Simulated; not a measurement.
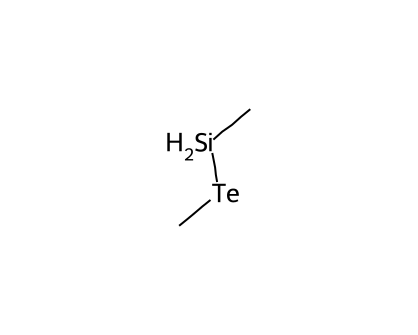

A structural formula.

> Give its SMILES.

C[SiH2][Te]C

> What is the molecular formula?

C2H8SiTe.

> An optimisation with PBE0-D4/def2-TZVP gave a structure of which point group?

C1. Other conformers may differ.

More results for the same structure follow; atom numbers are the same in all pictures, views and colours differ. The computed structure is the end point of a PBE0-D4/def2-TZVP optimisation.

**Geometry**

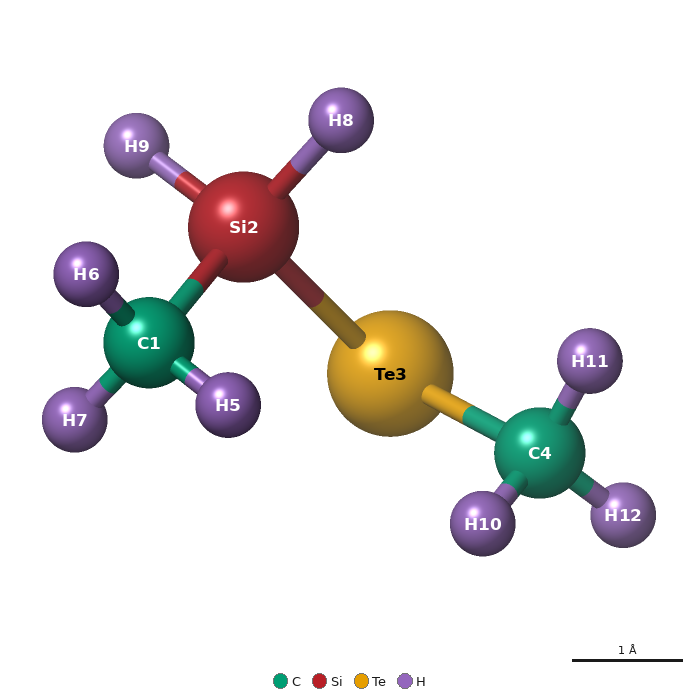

The atoms are numbered.

List the bonds and their lengths.

| bond | length (Å) | order |
| --- | --- | --- |
| C1–Si2 | 1.870 | single |
| C1–H5 | 1.092 | single |
| C1–H6 | 1.094 | single |
| C1–H7 | 1.091 | single |
| Si2–Te3 | 2.489 | single |
| Si2–H8 | 1.489 | single |
| Si2–H9 | 1.487 | single |
| Te3–C4 | 2.152 | single |
| C4–H10 | 1.087 | single |
| C4–H11 | 1.088 | single |
| C4–H12 | 1.088 | single |

**Vibrations**

Harmonic vibrations computed with RKS PBE0-D4/def2-TZVP, core potentials on Te at a stationary point of the same level.

> How many vibrational modes are there, and where do they lie?

30 modes: 46, 97, 110, 164, 168, 333, 448, 538, 625, 676, 723, 842, 851, 877, 888, 928, 1254, 1272, 1444, 1448, 1458, 1463, 2201, 2220, 3049, 3082, 3132, 3146, 3185, 3191 cm⁻¹.

**Electronic properties**

Properties computed with RKS r2SCANh-D4/def2-TZVPP, core potentials on Te.

> Estimate the HOMO energy (Kohn–Sham orbital).

−5.59 eV.

> Estimate the dispersion correction.

−7.3 kJ/mol.

> Estimate the LUMO energy (Kohn–Sham orbital).

−0.83 eV.

**Charges**

The questions are on Mulliken charges. Method: RKS r2SCAN-D4/def2-TZVPP, core potentials on Te.

> Which atom carries the highest charge (most positive or least negative)?

Si2 (0.25 e).

> And the lowest?

C4 (−0.36 e).

Give the Mulliken charges atom by atom.

```
atom  value (e)
  C1      −0.29
 Si2       0.25
 Te3      −0.04
  C4      −0.36
  H5       0.07
  H6       0.08
  H7       0.09
  H8      −0.07
  H9      −0.08
 H10       0.11
 H11       0.12
 H12       0.11
```

**Dipole moment**

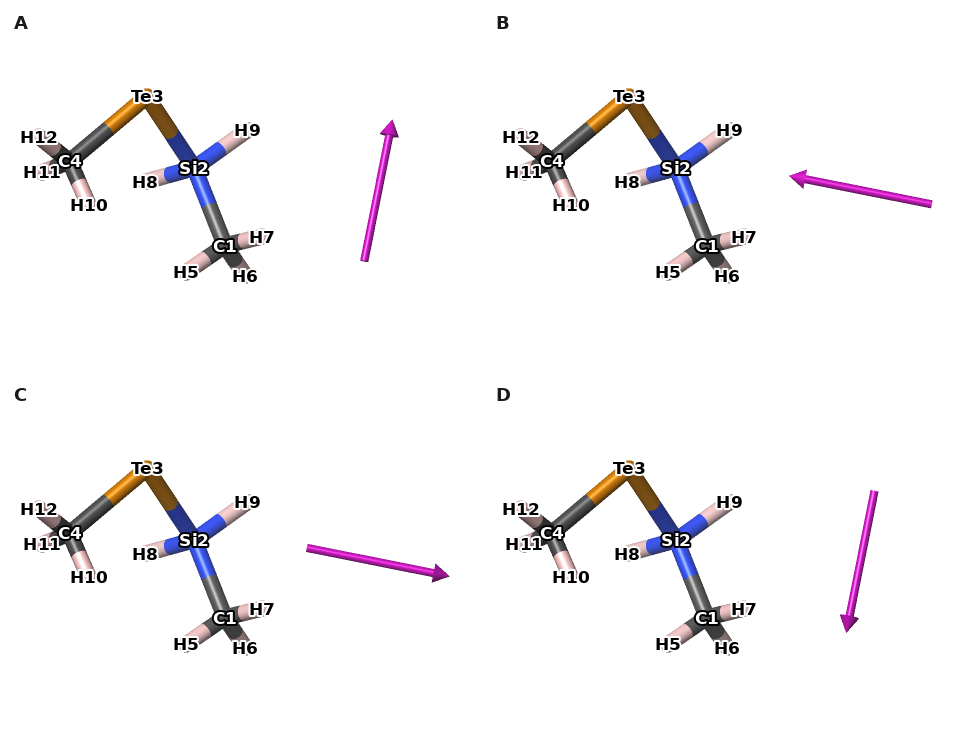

The same molecule four times, each with an arrow. Method: RKS B3LYP-D4/def2-TZVPP, core potentials on Te.

> Which arrow points along the dipole moment, from the negative to the positive end?

D. The dipole moment is 1.61 D; it points from the side of Te3, H9 to the side of H5 (the outermost atoms at the two ends).

Mulliken values depend strongly on the basis set and can even reverse the polarity of a bond.

Wall time of the runs with 12 atoms in the input: r2SCAN-D4/def2-TZVPP single point, 2.5 s; r2SCANh-D4/def2-TZVPP single point, 2.7 s; B3LYP-D4/def2-TZVPP single point, 2.9 s; PBE0-D4/def2-TZVP relaxation, 16 s; PBE0-D4/def2-TZVP vibrational analysis, 99 s. They ran on 4 threads of Intel Xeon 6975P-C. Launch command: `dft run in.yaml --threads 4 --pin off --events-out ev --progress --plain --max-ram 10444MiB`. This isn't a like-for-like benchmark. The hosts were shared, and the program was a development build.
